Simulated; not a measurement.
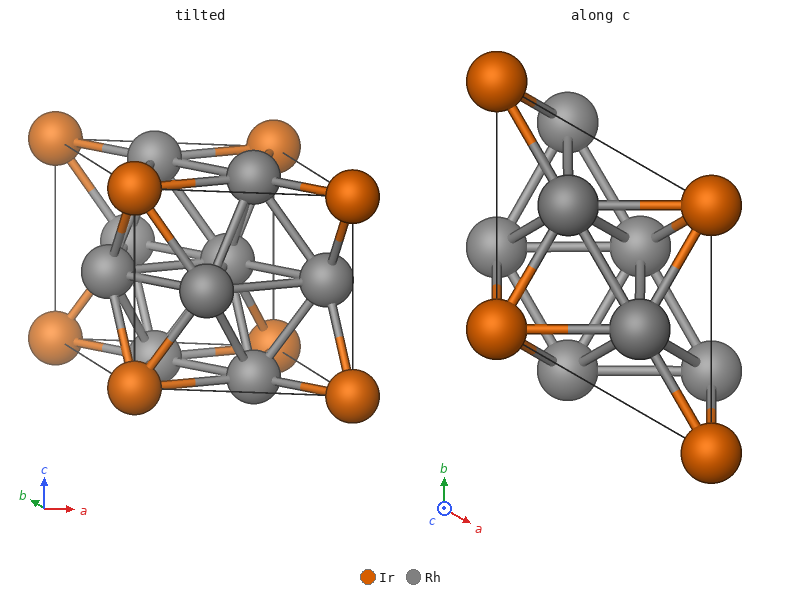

View slightly off an axis and along the c axis, drawn as a ball-and-stick model. Lines trace the edges of the conventional unit cell.

IrRh₅, space group P-62m (No. 189), a = 4.722 Å, b = 4.722 Å, c = 4.401 Å, α = 90.00°, β = 90.00°, γ = 120.00°. It derives from a structure type filled with these elements by a generator (whether the compound takes this form wasn't checked). Earlier steps of the study, as a rule a relaxation of our own, may have changed the cell and positions, so they can lie some per cent off the listed ones. It went into a calculation with the program.

This one geometry was computed with an electronic-structure code (DFT, plane waves, PAW) at four levels of theory: LDA, r2SCAN, PBE and PBE with spin-orbit coupling.

Q: Which level gives the highest pressure at this volume, and what does that say about its equilibrium volume?

A: Highest: PBE (0.0 GPa) and PBE with spin-orbit coupling (0.4 GPa), which points to the largest equilibrium volume. Lowest, with the smallest volume: LDA (-16.4 GPa). Levels within 0.5 GPa of each other can't be told apart.

Q: How does the band gap change with the level of theory?

A: All levels give a metal.

Q: Collect the results in a table.

A:
| level | cutoff (eV) | k-mesh of the run's cell | gap (eV) | pressure (GPa) |
| --- | --- | --- | --- | --- |
| LDA | 420 | 12×12×8 | metal | -16.4 |
| r2SCAN | 500 | 12×12×8 | metal | -6.5 |
| PBE | 420 | 12×12×8 | metal | 0.0 |
| PBE with spin-orbit coupling | 420 | 12×12×8 | metal | 0.4 |

Gaps are taken on the k-mesh, the band path or extra points of each run.

Wall time of the runs with 6 atoms in the input: LDA single point, 29 s; PBE single point, 32 s; r2SCAN single point, 44 s; PBE single point with spin-orbit coupling, 83 s. They ran on 4 threads of Intel Xeon Gold 6455B (Sapphire Rapids). Launch command: `dft run input.yaml --threads 4 --pin off --max-ram 8192MiB --backend cpu --events-out ev --progress --plain --runs-dir out`. This isn't a like-for-like benchmark. The hosts were shared, and the program was a development build.
